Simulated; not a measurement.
# CH₅Al (triplet): trial inputs and their diagnosis at distance Al1–H4 along a hydrogen transfer = 1.916 Å

1 input is run for CH₅Al (triplet) as typed; the log has to tell whether the result can be used and what must change.

Program: an electronic-structure code, Gaussian basis. Level of theory: the settings change from run to run. These are calculated values, not measurements.

## 1. The geometry

The geometry derives from fragments relaxed apart (PBE0/def2-TZVP) and kept rigid, so it is no stationary point. A hydrogen atom is moved between rigid fragments.

7 atoms, charge 0, spin multiplicity 3.

Atoms are counted from 1 here; the program's logs count them from 0.

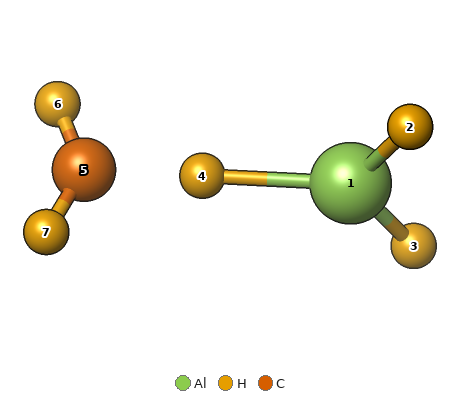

The structure; aluminium green, hydrogen amber, carbon orange; atoms are numbered from 1 in the order of the file.

## 2. Input 1

Input file in.yaml:

```yaml
crystal:
  periodic: [false, false, false]
  atoms:
    - {symbol: Al, position_ang: [-1.124591, 0.000000, 0.000000]}
    - {symbol: H, position_ang: [-1.917514, 1.373384, 0.000000]}
    - {symbol: H, position_ang: [-1.917514, -1.373384, 0.000000]}
    - {symbol: H, position_ang: [0.791409, 0.000000, 0.000000]}
    - {symbol: C, position_ang: [2.322409, 0.000000, 0.000000]}
    - {symbol: H, position_ang: [2.736877, 0.000000, 0.996161]}
    - {symbol: H, position_ang: [2.736877, 0.000000, -0.996161]}
basis:
  gaussian: {orbitals: cc-pVDZ}
magnetization: {spin_polarized: true, initial_magnetization: 3}
hamiltonian: {xc: {name: B3LYP}}
correlation: {method: bccd_t, electrons: outside_noble_gas, diis_vectors: 1}
accuracy: high
scf: {omitted_lower_state_checks: [cluster_reference]}
```

Launch:

```
$ dft run in.yaml --threads 1 --pin off --events-out ev --progress --plain --max-ram 2393MiB
```

The program printed:

```text
Error: a molecule whose nuclei and cores have a total charge of 24 cannot have a net charge of 0 together with 3 unpaired electrons
```

Run time: 0.03 s. Hardware: 1 thread of Arm Neoverse V1, shared host.

Diagnosis: The run was refused. The number of unpaired electrons doesn't fit the electron count. Fix: make charge and initial_magnetization agree.

## 3. Summary

```csv
input,level,ended,cause,time
1,BCCD(T)/cc-pVDZ,refused,the number of unpaired electrons doesn't fit the electron count,0.03 s
```

1 refused.
